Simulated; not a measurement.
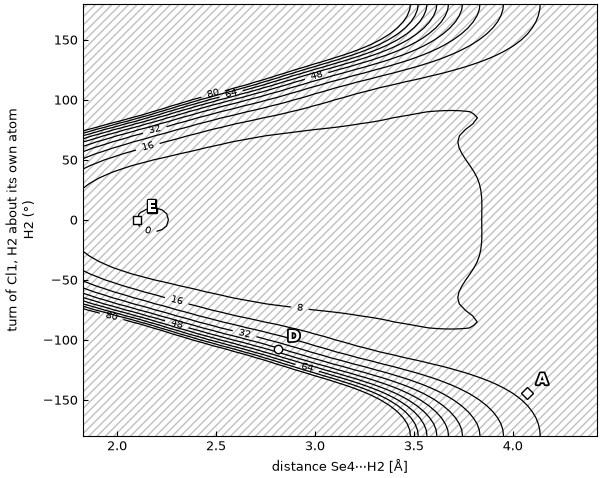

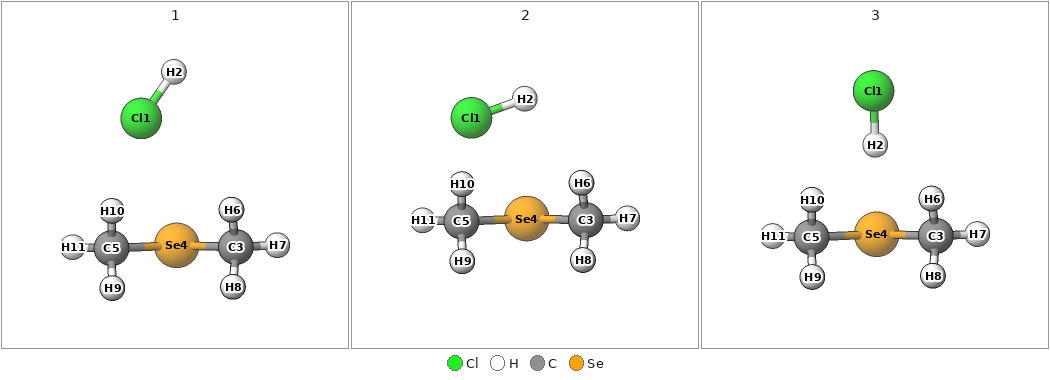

The pair ClH···C₂H₆Se. The turn is about an axis along (−0.90, 0.06, −0.44) in the frame of the relaxed pair, normal to the line between the partners. Coordinates scanned: (1) distance Se4···H2; (2) turn of Cl1, H2 about its own atom H2. The grid has 11 × 10 points. At 14 points there is no value (left out of the scan, as a rule where atoms come close). Points are written as (first, second). Energies: kcal/mol, counted from the lowest grid point. These are results of RKS PBE0-D4/def2-SVPD, not measurements.

Drawn: contour lines labelled in kcal/mol (none above 80), hatched blanks where no value was computed, lettered points. Between grid points the surface is interpolated. The numbered pictures are the structures at these points, in random order.

**Which structure belongs to which point?**

A is structure 1: (4.070 Å, −144°), 14 kcal/mol; D is structure 2: (2.812 Å, −108°), 43 kcal/mol; E is structure 3: (2.099 Å, 0°), 0 kcal/mol.

The run behind this (11 atoms in its input) took 40 min of wall time on one thread of Arm Neoverse N1. Command: `dft run input.yaml --threads 1 --pin off --max-ram 2560MiB --backend cpu --events-out ev --progress --plain --runs-dir out`. The host was shared, and the program was a development build.
